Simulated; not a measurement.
## Electronic structure of Gd$_{2}$ZrN$_{3}$ in real space

```xyz
12
Lattice="3.4023 0.0000 0.0000 -1.7011 2.9464 0.0000 0.0000 0.0000 16.9099" Properties=species:S:1:pos:R:3 pbc="T T T"
Gd    1.7011    0.9821    1.4434
Gd    0.0000    1.9643   15.4665
Zr    0.0000    0.0000   12.6824
N     0.0000    1.9643    2.9846
N     1.7011    0.9821   13.9253
N     0.0000    0.0000    0.0000
Gd    1.7011    0.9821    9.8984
Gd    0.0000    1.9643    7.0115
Zr    0.0000    0.0000    4.2275
N     0.0000    1.9643   11.4395
N     1.7011    0.9821    5.4704
N     0.0000    0.0000    8.4550
```

Space group P-3m1; a generated structure, not necessarily the stable one; the SCF solution may not be the lowest one; the program warned that another magnetic order may lie lower; spin-polarised.

Level of theory: DFT PBE, scalar-relativistic, plane waves, PAW.

The density is the valence pseudo-density of a PAW calculation; it isn't the true density close to the nuclei.

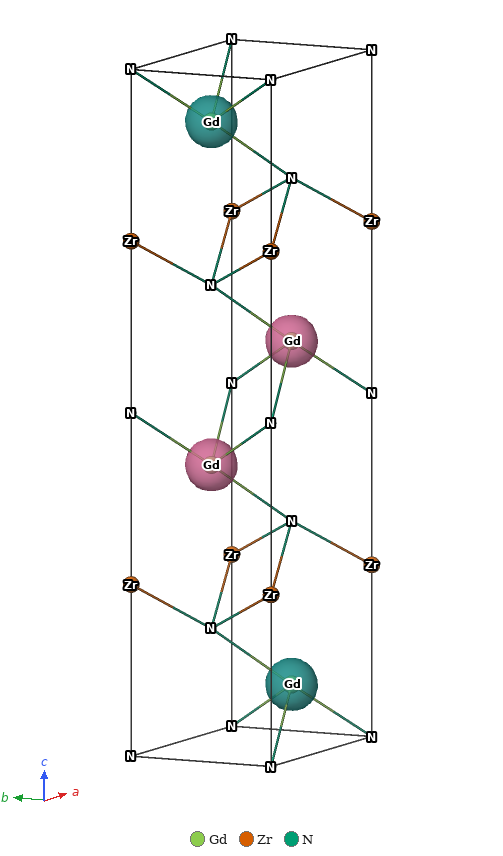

Figure 1. Isosurfaces of the magnetisation density (up minus down) at +2 (teal) and −2 e/Å³ (pink), seen at an oblique angle. Sticks mark near contacts.

> Describe the spin distribution.

The largest spin moments sit on Gd: +6.8 μB (×2) and −6.8 μB (×2) in one cell of 12 atoms, with smaller moments on N (±0.07 μB): antiferromagnetic in this solution, which needn't be the ground state, with nearest magnetic neighbours parallel and the sign changing further off. The cell of the calculation (12 atoms) carries 0.0 μB of net spin moment.

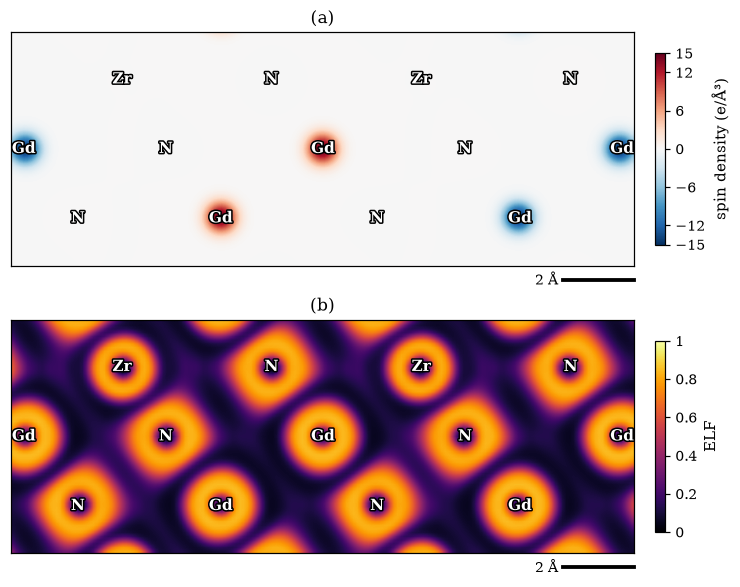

Figure 2. (a) spin density; (b) ELF on the (110) plane of the conventional cell.

> What does the map show?

- The plane passes through Gd, Zr and N nuclei.
- Zr–N (2.32 Å): the ELF peaks at about 0.80 in the valence shell of N, 0.7 Å from its nucleus, and drops to about 0.20 between the two atoms: no shared electron pair shows on this line.
- Gd–N (2.44 Å): the ELF peaks at about 0.80 in the valence shell of N, 0.6 Å from its nucleus, and drops to about 0.15 between the two atoms; no localised pair shows between them.
- Gd–N (2.50 Å): the ELF peaks at about 0.80 in the valence shell of N, 0.7 Å from its nucleus, and drops to about 0.15 between the two atoms (no shared electron pair shows on this line).
- The features right at Gd and Zr lie inside the PAW spheres, where the map follows smoothed inner orbitals and isn't to be read closely.

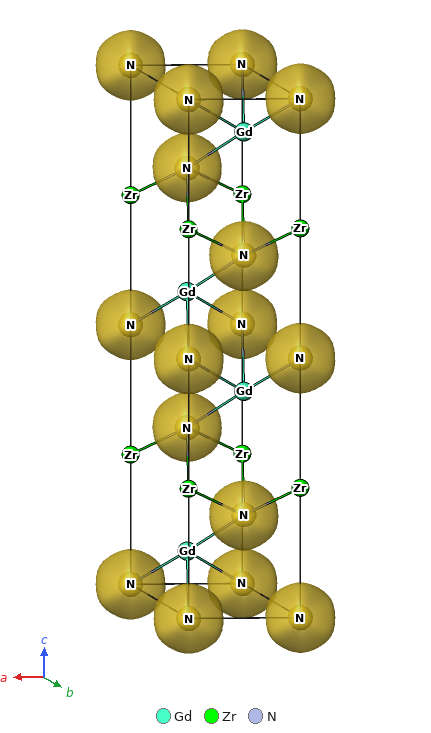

Figure 3. Isosurface of the electron localisation function at 0.6 (yellow), seen at an oblique angle. Only the valence region is drawn (cores and ρ < 0.01 e/Å³ removed). Sticks mark near contacts.

> Describe the localisation domains.

The surface consists of six regions wrapped around N (the valence shell of each), counted in one cell of 12 atoms. Any copies at cell faces, edges or corners count once.

Timing: the PBE cell relaxation behind this (12 atoms in its input) took 1.8 min (wall time) on one thread of AMD EPYC 9R45 (Zen 5), with a peak memory of 1.1 GiB. The command was `dft run input.yaml --threads 1 --pin off --max-ram 2560MiB --backend cpu --events-out ev --progress --plain --runs-dir out`. The host was shared, and the program was a development build.
